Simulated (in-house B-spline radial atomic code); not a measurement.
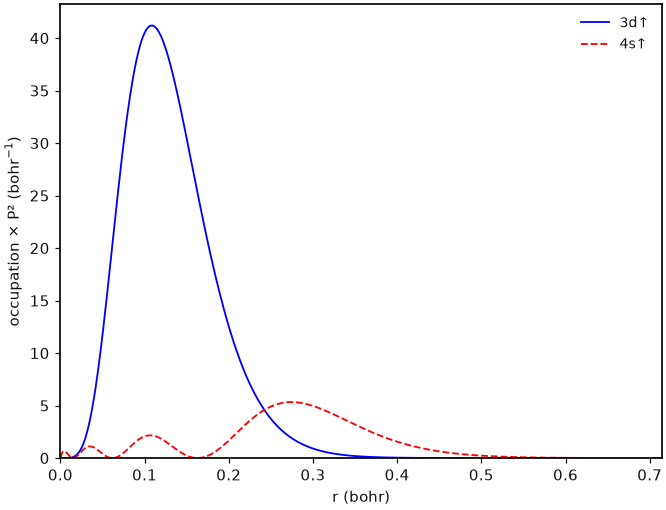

System: Pu⁶⁵⁺ (Z = 94, 29 electrons), configuration [Ar] 3d10 4s1 (high spin). Method: scalar-relativistic (spin-free one-electron X2C) exchange-only LDA (Slater), spin-polarised, spherical fractional occupations, Fermi nucleus, basis-set limit; computed with an in-house B-spline radial code. Radial functions and radii carry no picture-change correction.

```
Z = 94
electrons = 29.0
configuration = [Ar] 3d10 4s1
hamiltonian = x2c
method = lda,
spin_polarised = True
nucleus = fermi
rms_radius = 5.8948
mass_number = 244
atomic_mass = 244.064204401
speed_of_light = 137.035999084
```

The plot shows the radial probability densities P² of 3d up and 4s up, each times its occupation.

### Describe it and give its main numbers.

3d up: outer maximum at 0.109 bohr, ⟨r⟩ = 0.130 bohr, 0 nodes, eigenvalue −7712 eV; 4s up: outer maximum at 0.274 bohr, ⟨r⟩ = 0.275 bohr, 3 nodes, eigenvalue −4872 eV.

Time and hardware: the run behind this took 0.17 s (wall time) on one thread (processor not recorded).
